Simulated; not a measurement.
## Wannier-function calculation, with input and output: SiC

System: SiC (P6₃/mmc, 4 atoms in the cell).
Method: maximally localised Wannier functions of PBE bands, plane waves, PAW, no spin polarisation.

The structure was built on a prototype by a generator. The geometry comes from this level: r2SCAN. It belongs to a series of runs on one base structure; here: anion p. Figures and captions count atoms from 1; the log counts them from 0 in places.

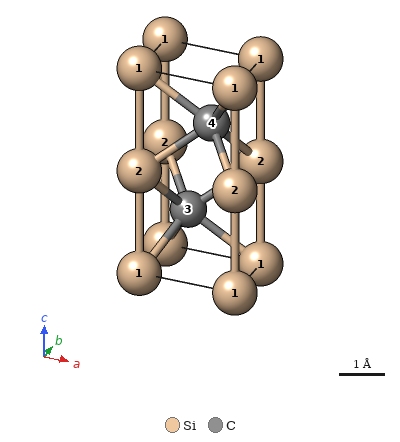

**Figure 1.** The structure as given in the input (ball-and-stick view of the cell of the calculation, seen slightly off an axis; atoms are numbered from 1 in the order of the input). An atom can appear more than once, as a periodic image. Near neighbours in the periodic cell (some may lie outside the picture): Si has 6 C at 2.03 Å and 2 Si at 2.35 Å; C has 6 Si at 2.03 Å.

**Input**
```yaml
crystal:
  lattice:
    - [2.856852842, 0.0, 0.0]
    - [-1.428426421, 2.474107136, 0.0]
    - [0.0, 0.0, 4.7019938879]
  atoms:
    - { symbol: Si, position: [0.0, 0.0, 0.0] }
    - { symbol: Si, position: [0.0, 0.0, 0.5] }
    - { symbol: C, position: [0.3333333333, 0.6666666667, 0.25] }
    - { symbol: C, position: [0.6666666667, 0.3333333333, 0.75] }
kpoints:
  mp_grid: { grid: [9, 9, 4] }
  band_path:
    path:
      - [[0.0, 0.0, 0.0], [0.5, 3.935331752711e-17, -4.416903887987e-19], [0.3333333333333, 0.3333333333333, -2.944602591957e-19], [0.0, 0.0, 0.0], [9.554634512295e-37, 8.970308944741e-37, 0.5], [0.5, 3.939398050754e-17, 0.5], [0.3333333333333, 0.3333333333333, 0.5], [9.554634512295e-37, 8.970308944741e-37, 0.5]]
      - [[0.5, 3.939398050754e-17, 0.5], [0.5, 3.935331752711e-17, -4.416903887987e-19]]
      - [[0.3333333333333, 0.3333333333333, 0.5], [0.3333333333333, 0.3333333333333, -2.944602591957e-19]]
    npoints: 10
hamiltonian:
  xc: pbe
scf:
  occupations: { method: fermi_dirac, width: 0.02 }
  n_extra_bands: 6
output:
  forces: false
  stress: false
  eigenvalues: true
  wannier:
    kmesh: [6, 6, 4]
    projections: [{ species: C, l: p, shell: 2 }]
    minimise: true
    write_hr: true
    conv_tol: 1.0e-08
    max_iter: 3000
  write_density: true
  write_potential: true
  elf: true
  volumetric_format: npy
```

**File wannier.win**
```
! dft wannier90 interface
! projections by site (counted from 0) and shell: 2 2P, 3 2P
! states of the run's bands (counted from 1): combinations of 1-8
! their least projectability: 0.6442
num_bands = 6
num_wann  = 6
num_iter  = 2000
conv_tol = 1e-8
conv_window = 5
guiding_centres = true
write_hr = true

begin unit_cell_cart
Ang
        2.856852841973574                      0.0                      0.0
       -1.428426420986787       2.4741071360228855                      0.0
                      0.0                      0.0             4.7019938879
end unit_cell_cart

begin atoms_frac
Si                       0.0                      0.0                      0.0
Si                       0.0                      0.0                      0.5
C         0.3333333333333333       0.6666666666666666                     0.25
C         0.6666666666666666       0.3333333333333333                     0.75
end atoms_frac

mp_grid = 6 6 4
```

Command:
```bash
dft run input.yaml --threads 4 --pin off --max-ram 3686MiB --backend cpu --events-out ev --progress --plain --runs-dir out
```

**What the program printed**
```
scf.n_extra_bands = 6 over 8 filled bands (N_el = 16.0): the run solves 14 bands
Engine: dft, aarch64-unknown-linux-gnu
Pseudopotentials: kind: paw
Pseudopotential: Si, paw, valence charge 4, recommended cutoff 420 eV (normal), Si.paw
Pseudopotential: C, paw, valence charge 4, recommended cutoff 420 eV (normal), C.paw
Functional definition: PBE
  parameter kappa = 0.804
  parameter beta = 0.06672455060314922
  exchange = pbe_x(kappa = kappa, mu = beta*pi^2/3)
  correlation = pbe_c(beta = beta)
Crystal: 4 atoms, lattice volume = 33.234 Å³
Basis set: ecut = 420 eV, 651 PW (Γ)
Bands: 14, of which v1, the nominal top of the filled ones, is band 8 counted from 1 (7 counted from 0)
Symmetry: 24 space group operations
Space group: P63/mmc (ITA 194), of the structure as read, at distance tolerance 3.2e-5 Å
k-points: 36 of 324
Non-local potential: Si, projectors of the file, l = 0: 2, l = 1: 2, l = 2: 2
Non-local potential: C, projectors of the file, l = 0: 2, l = 1: 2, l = 2: 1
PAW form: soft (Blöchl's): semilocal exchange-correlation on the pseudo side does not see the compensation charge
PAW one-centre angular grid: Si, 110 points (default); XC on 64 Gauss nodes
PAW one-centre angular grid: C, 110 points (default); XC on 64 Gauss nodes
Initial density: superposition of atomic densities (neutral atoms: chi_scale 0, normalization atom), corrected by the library's trained network
Initial wavefunctions: pseudopotential atomic-orbital guess
Functional: x = pbe(κ = 0.804, μ = 0.2195149727645171), c = pbe(β = 0.06672455060314922)
SCF iter   1: F=—  HF=-1771.185165 eV  |F-HF|=—  |Δ(HF+E_count)|=         —  Δρ=4.54e-3  dr2=4.58e-3  ethr=1.77e-3  ⟨swp⟩=5.9  Hψ=3208  notcnv=0  defer=1
preconditioner: auto → none  [insulator: Δε(μ)=0.192 eV  Ē_g=13.797 eV  σ=0.020 eV  W_gap=0.94  n_scr=2 (ndim 8)  ℏωp=25.8 eV  f_vac=0.000  D(μ)=0.30/eV (n_scr^D=0)  ε∞_Penn≈4.5]
SCF iter   2: F=—  HF=-1771.184970 eV  |F-HF|=—  |Δ(HF+E_count)|=   1.94e-4  Δρ=2.00e-3  dr2=7.33e-4  ethr=2.86e-5  ⟨swp⟩=2.5  Hψ=1197  notcnv=0  defer=60
SCF iter   3: F=—  HF=-1771.185181 eV  |F-HF|=—  |Δ(HF+E_count)|=   2.11e-4  Δρ=2.51e-4  dr2=9.97e-6  ethr=4.58e-6  ⟨swp⟩=2.3  Hψ=787  notcnv=0  defer=60
SCF iter   4: F=—  HF=-1771.185191 eV  |F-HF|=—  |Δ(HF+E_count)|=   9.16e-6  Δρ=7.03e-5  dr2=5.12e-7  ethr=6.23e-8  ⟨swp⟩=2.6  Hψ=738  notcnv=0  defer=60
iter 5 did not close the SCF: its close was put off for the readings that it lacked (scf_convergence_deferred on its scf_iter line)
SCF iter   5: F=-1771.185192 eV  HF=-1771.185192 eV  |F-HF|=1.09e-8  |Δ(HF+E_count)|=   1.28e-6  Δρ=9.28e-6  dr2=1.57e-8  ethr=3.20e-9  ⟨swp⟩=2.2  Hψ=694  notcnv=0  defer=60
SCF iter   6: F=-1771.185192 eV  HF=-1771.185192 eV  |F-HF|=5.59e-11  |Δ(HF+E_count)|=   1.64e-8  Δρ=6.48e-7  dr2=8.30e-11  ethr=9.82e-11  ⟨swp⟩=4.4  Hψ=2030  notcnv=0
SCF 1 converged in 6 iterations: F = -1771.185192 eV  dr2 = 8.30e-11
  greatest PAW one-centre occupation: 0.649 electrons in one spin orbital (limit 2), on the C atom at site 3 (counted from 0), in its partial waves of l = 0
```

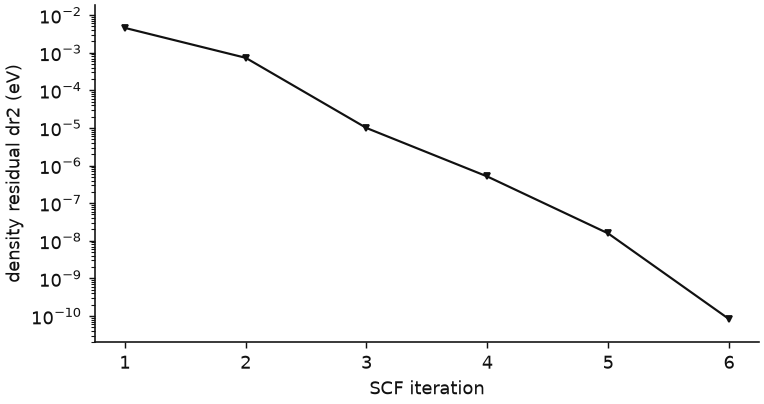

**Figure 2.** Convergence of the self-consistent field: density residual dr2 against the SCF iteration. The residual falls at every step.

```
NSCF: frozen V_eff on 93 k-points
NSCF: frozen V_eff on 25 k-points
WARN: eigensolver did not converge in 5 slots of this pass, the one above among them; of largest residual over every band (k=9): 1 band(s) unlocked (lowest unlocked band 13, counted from 0; max residual 1.02e-4 eV among the unlocked bands, 1.02e-4 eV over every band); of lowest unlocked band (k=3): band 13
the Wannier pass solved 25 of the 144 points of its mesh, and has the states at the others by symmetry: states obtained by the crystal's operations at points that were solved too leave a residual of 3.44e-13 eV (read by the count's bands and the next), within 5.56e-6 eV
SCF converged after 6 iterations
Free energy (F): -1771.185192 eV
Harris-Foulkes:  -1771.185192 eV  (|F-HF|=5.59e-11)
Internal energy: -1771.184713 eV  (E = F + TS)
E sigma→0 (E₀):  -1771.184952 eV
Entropy (-TS):   -0.000479 eV (-0.120 meV/atom)
Fermi energy:    13.726505 eV
--- Per-component energies (eV) ---
  E_band       = 107.082206
  E_kinetic    = 280.097699
  E_local      = -111.209381  (includes V_loc(G=0)·N_el)
  E_nonlocal   = 99.925859
  E_hartree    = 39.452130
  E_xc         = -213.721943
  E_vxc        = -222.721375  (∫ρ·V_xc dr)
  E_paw        = -1223.579745  (= ΣΔE_a)
  E_vpaw       = -17.914964  (= ΣTr[D̂ρ^β])
  E_aug_tail   = 0.000023  (compensation charges beyond the density's cutoff)
  E_ewald      = -642.149355
  E_smearing   = -0.000479  (= −TS)
  E_closure    = 0.000000  (closes the sum)
  Σ components = -1771.185192   (vs F -1771.185192, Δ=0.00e0)
--- Band table (eV; the first three rows and the last of 36) ---
  k-point 0: bands = ["-4.4871", "0.5003", "2.4621", "13.0214", "13.0214", "13.5673", "13.5673", "14.0538", "19.2249", "19.6055", "21.6431", "22.0297", "22.0297", "23.5260"]
  k-point 1: bands = ["-4.1138", "-1.2266", "4.7995", "11.9827", "13.1397", "13.1397", "13.5346", "13.5346", "19.4266", "19.6353", "21.2681", "21.2681", "21.7218", "21.7218"]
  k-point 2: bands = ["-3.0069", "-3.0069", "8.3360", "8.3360", "13.3813", "13.3813", "13.3813", "13.3813", "19.6140", "19.6140", "20.8826", "20.8826", "20.8826", "20.8826"]
  k-point 35: bands = ["2.4467", "2.4467", "4.1928", "4.1928", "5.5972", "5.5972", "12.6635", "12.6635", "17.8504", "17.8504", "18.6354", "18.6354", "23.8318", "23.8318"]
Wannier search: line search 1 of at most 3000: gauge-dependent spread (as the search counts it) 0.8175797 Å², largest recent change 4.1e-2 Å² and fall left 4.1e-5 Å² against conv_tol 1.0e-8 Å², 0 stops escaped
```

**File rho_z.tsv**
```
# z_ang	rho[e/angstrom^3]
# format = dft-planar-average/11
# lattice	2.856852842	0.000000000	0.000000000
# lattice	-1.428426421	2.474107136	0.000000000
# lattice	0.000000000	0.000000000	4.701993888
# sites	4
# site	14	0.000000000	0.000000000	0.000000000
# site	14	0.000000000	0.000000000	2.350996944
# site	6	0.000000000	1.649404757	1.175498472
# site	6	1.428426421	0.824702379	3.526495416
0.000000	3.004387e-1
0.146937	3.148834e-1
0.293875	3.555818e-1
0.440812	4.159899e-1
0.587749	4.867040e-1
0.734687	5.553371e-1
0.881624	6.088212e-1
1.028561	6.395025e-1
1.175498	6.487732e-1
1.322436	6.395025e-1
1.469373	6.088212e-1
1.616310	5.553371e-1
1.763248	4.867040e-1
1.910185	4.159899e-1
2.057122	3.555818e-1
2.204060	3.148834e-1
2.350997	3.004387e-1
2.497934	3.148834e-1
2.644872	3.555818e-1
2.791809	4.159899e-1
2.938746	4.867040e-1
3.085683	5.553371e-1
3.232621	6.088212e-1
3.379558	6.395025e-1
3.526495	6.487732e-1
3.673433	6.395025e-1
3.820370	6.088212e-1
3.967307	5.553371e-1
4.114245	4.867040e-1
4.261182	4.159899e-1
4.408119	3.555818e-1
4.555057	3.148834e-1
```

**File v_z.tsv**
```
# z_ang	v_es[eV]	v_tot[eV]
# format = dft-planar-average/11
# xc	pbe
# density_cutoff_ev	1680
# datasets	Si=:simpson_from_first_knot:soft	C=:simpson_from_first_knot:soft
# lattice	2.856852842	0.000000000	0.000000000
# lattice	-1.428426421	2.474107136	0.000000000
# lattice	0.000000000	0.000000000	4.701993888
# sites	4
# site	14	0.000000000	0.000000000	0.000000000
# site	14	0.000000000	0.000000000	2.350996944
# site	6	0.000000000	1.649404757	1.175498472
# site	6	1.428426421	0.824702379	3.526495416
0.000000	-2.265386e0	-1.475159e1
0.146937	-1.624671e0	-1.409938e1
0.293875	1.116033e-1	-1.232521e1
0.440812	2.470977e0	-9.896228e0
0.587749	4.501750e0	-7.915180e0
0.734687	5.210507e0	-7.480440e0
0.881624	4.545088e0	-8.395967e0
1.028561	3.421241e0	-9.649883e0
1.175498	2.915737e0	-1.021644e1
1.322436	3.421241e0	-9.649883e0
1.469373	4.545088e0	-8.395967e0
1.616310	5.210507e0	-7.480440e0
1.763248	4.501750e0	-7.915180e0
1.910185	2.470977e0	-9.896228e0
2.057122	1.116033e-1	-1.232521e1
2.204060	-1.624671e0	-1.409938e1
2.350997	-2.265386e0	-1.475159e1
2.497934	-1.624671e0	-1.409938e1
2.644872	1.116033e-1	-1.232521e1
2.791809	2.470977e0	-9.896228e0
2.938746	4.501750e0	-7.915180e0
3.085683	5.210507e0	-7.480440e0
3.232621	4.545088e0	-8.395967e0
3.379558	3.421241e0	-9.649883e0
3.526495	2.915737e0	-1.021644e1
3.673433	3.421241e0	-9.649883e0
3.820370	4.545088e0	-8.395967e0
3.967307	5.210507e0	-7.480440e0
4.114245	4.501750e0	-7.915180e0
4.261182	2.470977e0	-9.896228e0
4.408119	1.116033e-1	-1.232521e1
4.555057	-1.624671e0	-1.409938e1
```

**File wannier.spreads.toml**
```
omega_i_ang2 = 13.227037208330614
omega_d_ang2 = 0.05331360828277543
omega_od_ang2 = 0.7638709079928032
omega_total_ang2 = 14.044221724606192
least_projectability = 0.6442175550248036
b_vectors_match_mmn = true
n_iter = 32
converged = true
rejected_fitted_steps = 1

[[wannier]]
r = [1.536290110282421, 0.9364399638229342, 3.526495415934203]
spread = 2.3126332876031075

[[wannier]]
r = [0.10786368734530252, 1.5376671701136362, 1.1754984719708113]
spread = 2.312633287625061

[[wannier]]
r = [-0.11520761938557274, 1.7611212027856105, 1.175498471970344]
spread = 2.3134550162050465

[[wannier]]
r = [1.3132187996591127, 0.7129859350364374, 3.526495415932315]
spread = 2.3134550162521688

[[wannier]]
r = [1.4286647270604844, 0.8247031958378908, 3.526495415915149]
spread = 2.396022558385818

[[wannier]]
r = [0.0002383060795891428, 1.6494039402028449, 1.1754984719824233]
spread = 2.3960225585349093

[[curvature_check]]
after_line_search = 8
omega_tilde_before_ang2 = 0.8174741367127676
krylov_steps = 25
lowest_ritz_value_ang2 = -0.0022999167228034577
residual_ang2 = 1.3445558167310724e-13
settled = true
first_negative_step = 5
curvature_along_ang2 = -0.0022999167228034594
angle_rad = 0.19613369226568314
omega_tilde_after_ang2 = 0.817369161151435
outcome = "escaped"

[[curvature_check]]
after_line_search = 32
omega_tilde_before_ang2 = 0.8171845162755786
krylov_steps = 27
lowest_ritz_value_ang2 = 3.52087943114353e-7
residual_ang2 = 5.041297789001991e-15
settled = true
outcome = "no-negative-curvature"
```

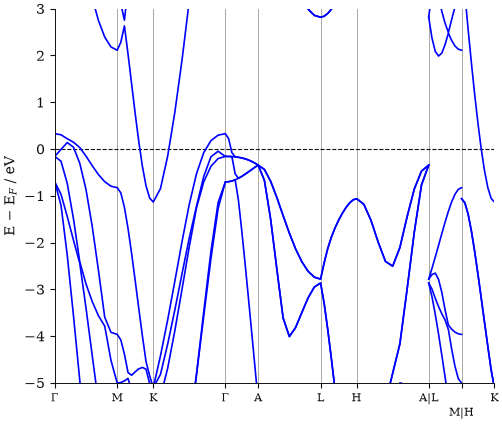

**Figure 3.** Band structure along Γ–M–K–Γ–A–L–H–A|L–M|H–K, with energies from the Fermi level. Bands cross the Fermi level: a metal at this level of theory.

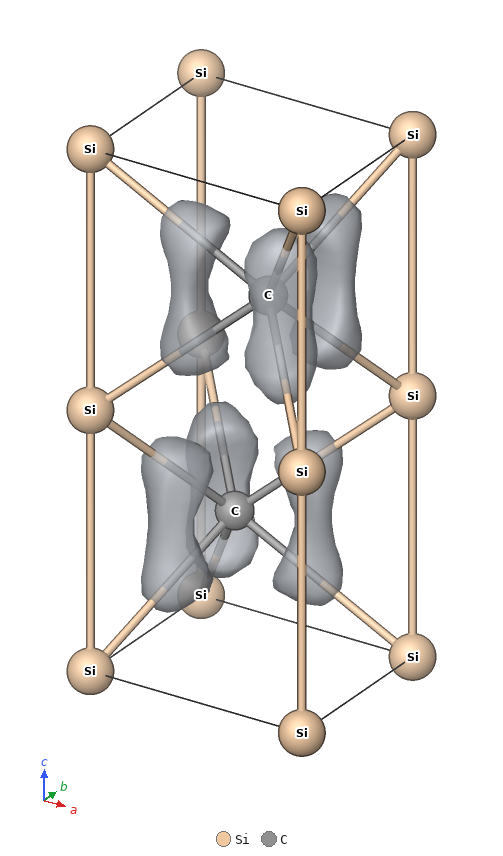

**Figure 4.** Isosurface of the ELF at 0.8 (grey), seen slightly off an axis. Only the valence region is drawn (cores and ρ < 0.01 e/Å³ removed). Sticks mark near contacts. The outline is the cell set on symmetry axes. Along the contacts the grid gives the following. Si–Si (2.35 Å): the ELF is about 0.40 at the midpoint. The fields are those of the smooth PAW valence density.

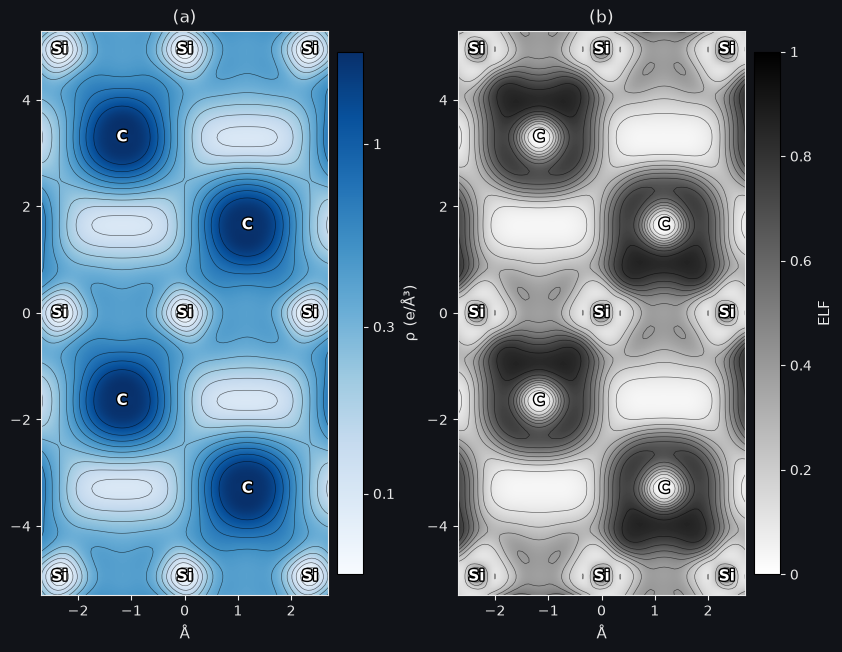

**Figure 5.** (a) valence pseudo-density; (b) electron localisation function on the (110) plane of the conventional cell. Si–C (2.03 Å): the density is about 0.68 e/Å³ at the midpoint; the ELF peaks at about 0.85 between the atoms (localised, shared-pair bonding). Si–Si (2.35 Å): ρ is about 0.41 e/Å³ halfway, a local maximum along the line; the ELF is about 0.40 at the midpoint. Away from the nuclei the density in this plane falls to 0.1 e/Å³ at its lowest.

**Summary**

| quantity | value |
| --- | --- |
| outcome | converged |
| space group (tolerance 0.01 Å) | P6₃/mmc (194) |
| electrons treated | 16 |
| free energy | −1771.1852 eV |
| total spread of the Wannier functions | 14.044 Å² |
| Fermi energy | 13.727 eV |
| band gap | none (metallic) |
| hardware | 4 threads of Arm Neoverse V1, 24 GiB of memory available, shared host |
| wall time | 1.1 s (CPU time 3.5 s) |
| peak memory | 0.29 GiB |

Warnings of the run: the eigensolver left some states unconverged.
